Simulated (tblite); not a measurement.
**Geometry relaxation of C₂H₅F₃SSi**

The run: geometry relaxation of C₂H₅F₃SSi. Method and program: GFN2-xTB geometry optimisation, gas phase (tblite 0.8.0).

It belongs to a series of runs on one base structure; here: constitutional isomer.

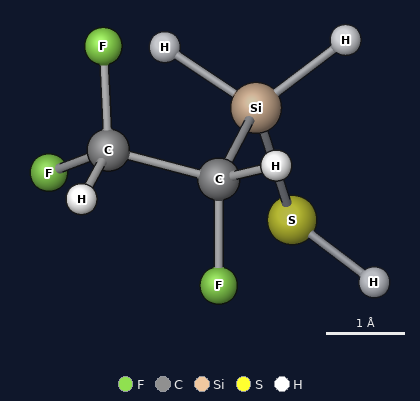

The input geometry (ball-and-stick view, seen at a tilt).

## The input
```
{"job": {"kind": "relax", "xc": "GFN2-xTB", "basis": "xTB"}, "charge": 0, "multiplicity": 1}
F     -1.282500    -0.025600    -1.602800
C     -1.623700    -0.242100    -0.270400
F     -2.198500     0.882400     0.260500
C     -0.338200    -0.541600     0.461900
F      0.200700    -1.691300    -0.125200
Si     0.844400     0.881000     0.148600
S      2.592900     0.123700    -0.880800
H     -2.298300    -1.136900    -0.193600
H     -0.437200    -0.734000     1.542100
H      0.131700     1.823800    -0.719500
H      1.218700     1.513300     1.423200
H      3.191100    -0.853400    -0.070000
```

The first line tells a small driver script what to run in tblite; the rest is the geometry in Å.

Machine: 1 CPU thread, shared host.

Run as:
```bash
OMP_NUM_THREADS=1 python <driver script> task.json out
```

## What the program printed
```
step      E/eV     max force
  0    -707.71401    1.551
  1    -707.84602    0.992
  2    -707.95855    0.718
  3    -707.98631    0.680
  4    -708.03321    0.528
  5    -708.05030    0.524
  6    -708.08555    0.429
  7    -708.09991    0.357
  8    -708.11059    0.296
  9    -708.11626    0.258
 10    -708.12348    0.226
 11    -708.12760    0.160
 12    -708.12991    0.131
 13    -708.13189    0.144
 14    -708.13422    0.152
 15    -708.13634    0.144
 16    -708.13799    0.111
 17    -708.13937    0.106
 18    -708.14083    0.125
 19    -708.14237    0.120
 20    -708.14365    0.082
 21    -708.14476    0.101
 22    -708.14607    0.108
 23    -708.14761    0.132
 24    -708.14902    0.114
 25    -708.15005    0.092
 26    -708.15097    0.079
 27    -708.15235    0.123
 28    -708.15480    0.177
 29    -708.15799    0.169
 30    -708.16017    0.117
 31    -708.16170    0.150
 32    -708.16385    0.165
 33    -708.16539    0.133
 34    -708.16772    0.111
 35    -708.16893    0.137
 36    -708.17157    0.174
 37    -708.17420    0.149
 38    -708.17710    0.136
 39    -708.17810    0.160
 40    -708.17907    0.152
 41    -708.18021    0.094
 42    -708.18148    0.059
 43    -708.18396    0.062
 44    -708.18499    0.080
 45    -708.18564    0.076
 46    -708.18664    0.081
 47    -708.18770    0.076
 48    -708.18867    0.065
 49    -708.18919    0.046
 50    -708.18937    0.029
 51    -708.18947    0.029
 52    -708.18965    0.035
 53    -708.18992    0.048
 54    -708.19027    0.063
 55    -708.19060    0.074
 56    -708.19092    0.072
 57    -708.19128    0.057
 58    -708.19171    0.069
 59    -708.19217    0.072
 60    -708.19257    0.082
 61    -708.19297    0.063
 62    -708.19345    0.070
 63    -708.19412    0.073
 64    -708.19486    0.084
 65    -708.19570    0.085
 66    -708.19622    0.125
 67    -708.19735    0.097
 68    -708.19849    0.106
 69    -708.19953    0.071
 70    -708.19992    0.067
 71    -708.20033    0.077
 72    -708.20085    0.069
 73    -708.20149    0.051
 74    -708.20180    0.036
 75    -708.20200    0.026
 76    -708.20206    0.021
 77    -708.20209    0.019
 78    -708.20213    0.017
 79    -708.20222    0.026
 80    -708.20232    0.031
 81    -708.20249    0.027
 82    -708.20262    0.020
 83    -708.20271    0.023
 84    -708.20275    0.025
 85    -708.20281    0.025
 86    -708.20292    0.027
 87    -708.20311    0.039
 88    -708.20343    0.042
 89    -708.20384    0.055
 90    -708.20432    0.069
 91    -708.20501    0.070
 92    -708.20647    0.120
 93    -708.20903    0.230
 94    -708.21280    0.248
 95    -708.21854    0.269
 96    -708.20225    0.621
 97    -708.21013    0.479
 98    -708.22151    0.427
 99    -708.23117    0.097
100    -708.23335    0.215
101    -708.23616    0.102
102    -708.24012    0.182
103    -708.24514    0.190
104    -708.24947    0.119
105    -708.25117    0.212
106    -708.23325    0.588
107    -708.25408    0.084
108    -708.25510    0.116
109    -708.25634    0.089
110    -708.25697    0.125
111    -708.25802    0.080
112    -708.25832    0.049
113    -708.25890    0.084
114    -708.25966    0.111
115    -708.26032    0.114
116    -708.26127    0.068
117    -708.26169    0.048
118    -708.26209    0.040
119    -708.26223    0.029
120    -708.26237    0.032
121    -708.26245    0.036
122    -708.26262    0.043
123    -708.26287    0.052
124    -708.26324    0.088
125    -708.26362    0.080
126    -708.26402    0.060
127    -708.26430    0.042
128    -708.26456    0.041
129    -708.26471    0.023
130    -708.26481    0.015
131    -708.26484    0.015
132    -708.26486    0.013
133    -708.26488    0.014
134    -708.26492    0.013
135    -708.26497    0.019
136    -708.26505    0.025
137    -708.26517    0.036
138    -708.26535    0.036
139    -708.26558    0.057
140    -708.26575    0.023
141    -708.26594    0.084
142    -708.26610    0.064
143    -708.26639    0.031
144    -708.26649    0.031
145    -708.26660    0.017
146    -708.26663    0.009
```

## Trajectory as extended XYZ (Å, eV, eV/Å), 9 of the 147 frames kept, from step=0 to step=146
```
12
Properties=species:S:1:pos:R:3:forces:R:3 step=0 energy=-707.71401
F    -1.2825   -0.0256   -1.6028   -0.8430   0.0360   1.2720
C    -1.6237   -0.2421   -0.2704    0.0450  -0.6320  -0.0660
F    -2.1985    0.8824    0.2605    0.2110  -0.8040  -0.6870
C    -0.3382   -0.5416    0.4619    0.4920  -0.6400   0.1360
F     0.2007   -1.6913   -0.1252   -0.4770   0.0570   0.4880
Si    0.8444    0.8810    0.1486    1.1340   1.0250  -0.2650
S     2.5929    0.1237   -0.8808    0.3970  -0.3950   0.5360
H    -2.2983   -1.1369   -0.1936   -0.0140   0.8880  -0.3890
H    -0.4372   -0.7340    1.5421   -0.4340  -0.1810  -0.4470
H     0.1317    1.8238   -0.7195    0.4330  -0.1140   0.0750
H     1.2187    1.5133    1.4232   -0.0560  -0.1630  -0.1440
H     3.1911   -0.8534   -0.0700   -0.8900   0.9220  -0.5090
12
Properties=species:S:1:pos:R:3:forces:R:3 step=18 energy=-708.14083
F    -1.4246    0.0032   -1.5738   -0.0190   0.0280   0.0020
C    -1.6125   -0.3066   -0.2716    0.0130   0.0020  -0.0200
F    -2.1816    0.7836    0.2993   -0.0710  -0.0200  -0.0110
C    -0.2947   -0.5681    0.4312    0.1050   0.0680   0.0090
F     0.1975   -1.7879    0.0111   -0.0120   0.0640   0.0280
Si    0.9250    0.9181    0.1076    0.0080  -0.0370   0.0190
S     2.7005    0.2523   -0.8695    0.0010   0.0570  -0.0330
H    -2.3240   -1.1428   -0.2242   -0.0190  -0.0310  -0.0020
H    -0.5175   -0.6816    1.4987    0.0300   0.0030  -0.0220
H     0.3240    1.8824   -0.7963    0.0310  -0.0550   0.0670
H     1.2578    1.4247    1.4400   -0.0510   0.0120  -0.0550
H     2.9512   -0.7779   -0.0786   -0.0160  -0.0920   0.0170
12
Properties=species:S:1:pos:R:3:forces:R:3 step=36 energy=-708.17157
F    -1.4632    0.1041   -1.5502    0.0490   0.0380   0.0660
C    -1.6064   -0.3229   -0.2745   -0.0190  -0.0390  -0.0080
F    -2.3440    0.6185    0.3610    0.0770   0.0240  -0.0110
C    -0.2750   -0.4952    0.4345    0.0800   0.0400   0.0190
F     0.2492   -1.7186    0.0565   -0.0010   0.0370   0.0000
Si    0.9624    0.9694    0.1209   -0.0300   0.0560   0.0300
S     2.7782    0.2390   -0.7245    0.0570  -0.1560   0.0250
H    -2.1841   -1.2569   -0.2955   -0.0640  -0.0710  -0.0470
H    -0.4992   -0.5882    1.5025   -0.0030   0.0040   0.0170
H     0.4144    1.9158   -0.8333   -0.0160  -0.0430   0.0240
H     1.2248    1.5464    1.4421   -0.0500  -0.0370  -0.0660
H     2.7441   -1.0121   -0.2654   -0.0800   0.1470  -0.0490
12
Properties=species:S:1:pos:R:3:forces:R:3 step=55 energy=-708.19060
F    -1.4039    0.1786   -1.5131    0.0100  -0.0010  -0.0070
C    -1.5663   -0.3288   -0.2684    0.0170  -0.0090  -0.0190
F    -2.3414    0.5593    0.3969    0.0020  -0.0430  -0.0190
C    -0.2441   -0.4853    0.4606   -0.0060  -0.0090  -0.0030
F     0.2960   -1.7058    0.0956    0.0000   0.0020  -0.0170
Si    0.9620    0.9978    0.1217   -0.0190  -0.0020   0.0220
S     2.8054    0.1988   -0.5927    0.0220  -0.0100   0.0080
H    -2.1096   -1.2811   -0.3721   -0.0410   0.0330   0.0520
H    -0.4761   -0.5750    1.5268    0.0030   0.0210   0.0000
H     0.4014    1.8901   -0.8754    0.0110  -0.0030  -0.0090
H     1.1633    1.6344    1.4188   -0.0020   0.0100   0.0170
H     2.5144   -1.0836   -0.4247    0.0030   0.0100  -0.0250
12
Properties=species:S:1:pos:R:3:forces:R:3 step=73 energy=-708.20149
F    -1.3727    0.0579   -1.5372   -0.0100  -0.0100   0.0150
C    -1.5606   -0.3293   -0.2531   -0.0130   0.0150   0.0080
F    -2.2623    0.6651    0.3401   -0.0010  -0.0290  -0.0060
C    -0.2394   -0.5054    0.4731   -0.0160  -0.0180  -0.0120
F     0.2995   -1.7123    0.0670    0.0010  -0.0120  -0.0080
Si    0.9527    0.9928    0.1574   -0.0160   0.0130   0.0140
S     2.8606    0.2100   -0.3845    0.0320  -0.0330   0.0020
H    -2.1793   -1.2412   -0.2687    0.0260   0.0410   0.0170
H    -0.4623   -0.6202    1.5392   -0.0090   0.0010  -0.0230
H     0.4259    1.8254   -0.9115    0.0000  -0.0030   0.0140
H     1.0725    1.6763    1.4400    0.0000   0.0020  -0.0320
H     2.4664   -1.0199   -0.6878    0.0060   0.0330   0.0110
12
Properties=species:S:1:pos:R:3:forces:R:3 step=91 energy=-708.20501
F    -1.4572    0.1015   -1.5174    0.0310   0.0050   0.0150
C    -1.5823   -0.3201   -0.2375   -0.0190  -0.0100   0.0060
F    -2.2746    0.6452    0.4105    0.0020   0.0150   0.0020
C    -0.2377   -0.5083    0.4401   -0.0200  -0.0180   0.0080
F     0.2868   -1.7106    0.0016   -0.0020   0.0100  -0.0220
Si    0.9590    0.9847    0.1323    0.0130   0.0450   0.0270
S     2.9054    0.1994   -0.2570   -0.0290  -0.0530  -0.0350
H    -2.1851   -1.2402   -0.2473   -0.0330  -0.0160  -0.0150
H    -0.4445   -0.6428    1.5070    0.0430  -0.0060   0.0210
H     0.4574    1.7804   -0.9777    0.0390  -0.0250  -0.0080
H     1.0452    1.7154    1.3902   -0.0370  -0.0070  -0.0230
H     2.5288   -1.0054   -0.6708    0.0120   0.0590   0.0230
12
Properties=species:S:1:pos:R:3:forces:R:3 step=110 energy=-708.25697
F    -1.8123    0.6311   -1.0806    0.0230  -0.0460   0.0730
C    -1.6915   -0.2131   -0.0237   -0.0180   0.0160  -0.0060
F    -2.1532    0.4702    1.0500    0.0070  -0.0310  -0.0570
C    -0.2458   -0.6050    0.2184   -0.0150  -0.0420  -0.0020
F     0.0707   -1.6501   -0.6341   -0.0300   0.0270   0.0430
Si    0.9472    0.8747   -0.1103    0.0290   0.0200  -0.0910
S     2.9018    0.2992    0.5449    0.0160   0.0040  -0.0370
H    -2.3487   -1.0772   -0.2050   -0.0160   0.0280  -0.0050
H    -0.1841   -1.0094    1.2359    0.0220   0.0010  -0.0380
H     0.9380    1.0845   -1.5562    0.0070   0.0290   0.1210
H     0.5562    1.9704    0.7585    0.0060  -0.0140  -0.0390
H     3.0228   -0.7760   -0.2237   -0.0290   0.0090   0.0380
12
Properties=species:S:1:pos:R:3:forces:R:3 step=128 energy=-708.26456
F    -1.7895    0.7375   -0.9906    0.0050  -0.0110   0.0160
C    -1.6772   -0.2154   -0.0297    0.0040   0.0060  -0.0020
F    -2.2110    0.3265    1.0873    0.0060   0.0080  -0.0040
C    -0.2270   -0.5866    0.2202   -0.0220   0.0020  -0.0080
F     0.0962   -1.6431   -0.6131    0.0130  -0.0320  -0.0230
Si    0.9550    0.8958   -0.1372    0.0030   0.0240   0.0130
S     2.9201    0.3021    0.4650   -0.0030   0.0190  -0.0040
H    -2.2932   -1.0736   -0.3363   -0.0100  -0.0070   0.0070
H    -0.1531   -0.9745    1.2416   -0.0030  -0.0010   0.0080
H     0.9021    1.1369   -1.5711    0.0120   0.0090  -0.0060
H     0.5765    1.9914    0.7354    0.0040   0.0030  -0.0020
H     2.9022   -0.8977   -0.0978   -0.0080  -0.0190   0.0040
12
Properties=species:S:1:pos:R:3:forces:R:3 step=146 energy=-708.26663
F    -1.8068    0.6897   -1.0212   -0.0010   0.0020   0.0030
C    -1.6696   -0.2219   -0.0259   -0.0030   0.0040  -0.0020
F    -2.1554    0.3730    1.0868    0.0020  -0.0010  -0.0050
C    -0.2146   -0.5918    0.1907   -0.0060  -0.0020  -0.0040
F     0.1013   -1.6271   -0.6720    0.0090  -0.0010   0.0000
Si    0.9506    0.9122   -0.1390   -0.0010  -0.0090  -0.0020
S     2.9160    0.3082    0.4521    0.0010  -0.0030   0.0000
H    -2.3061   -1.0854   -0.2719    0.0040   0.0030   0.0050
H    -0.1248   -1.0032    1.2022    0.0000   0.0010   0.0020
H     0.8993    1.1899   -1.5667   -0.0020   0.0000  -0.0010
H     0.5606    1.9865    0.7552   -0.0010   0.0030   0.0030
H     2.8506   -0.9308   -0.0163   -0.0020   0.0040   0.0010
```

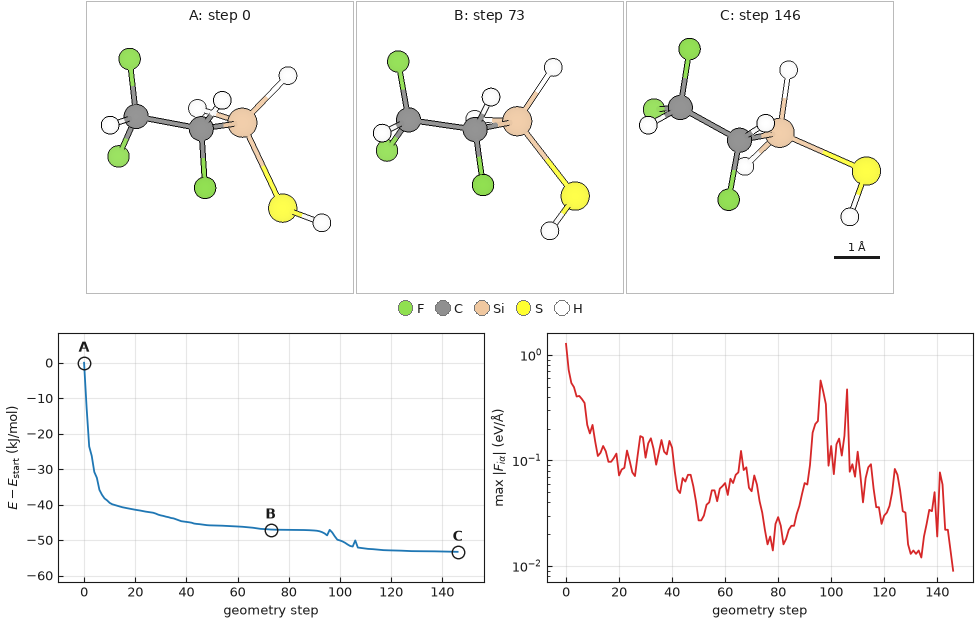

Frames of the relaxation (ball-and-stick view, seen at a tilt) above the curves, on which the letters mark them (steps are counted from 0).

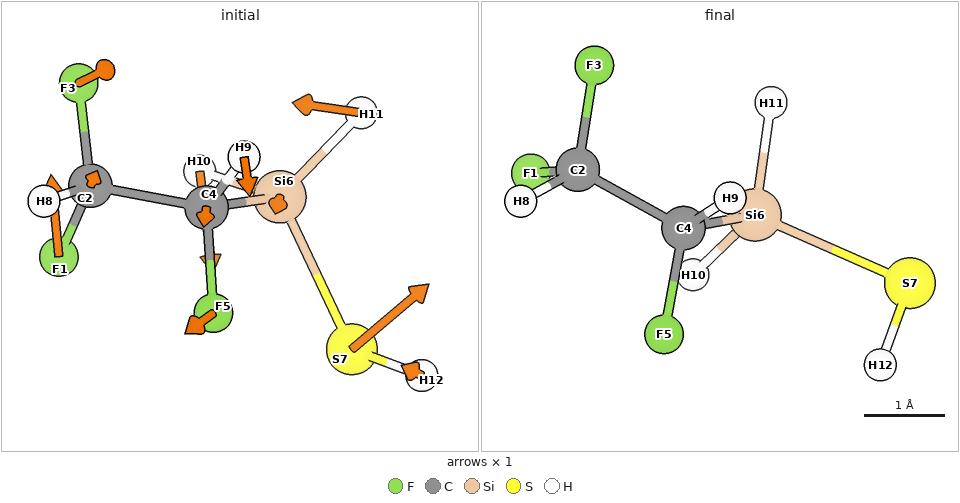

Before (left) and after (right) the relaxation, at one scale (ball-and-stick view, seen at a tilt). The orange arrows give the displacements, at true length. The energy falls by 53.3 kJ/mol in 146 geometry steps. Largest force component: 1.3 eV/Å at the start, 0.009 eV/Å at the end. The atom that moves furthest after the best rigid fit is S7 (1.37 Å). By element the largest moves are S 1.37 Å, H 1.32 Å, F 1.06 Å, Si 0.32 Å, C 0.30 Å. Among the contacts that change: S7–H12 1.404 → 1.326 Å, C4–Si6 1.876 → 1.931 Å, F1–C2 1.392 → 1.357 Å, Si6–S7 2.166 → 2.139 Å. Among the angles that change: Si6–S7–H12 108.2° → 96.9°, C2–C4–H9 115.7° → 107.6°, H10–Si6–H11 111.1° → 117.0°. (Atoms are counted from 1 in the order of the input.)

## Key numbers

- outcome: converged
- total energy: −708.2666 eV
- wall time: 4.7 s
- peak memory: 0.18 GiB

Hardware used: one thread of Intel Xeon at 2.5 GHz. The machine was shared with other jobs.
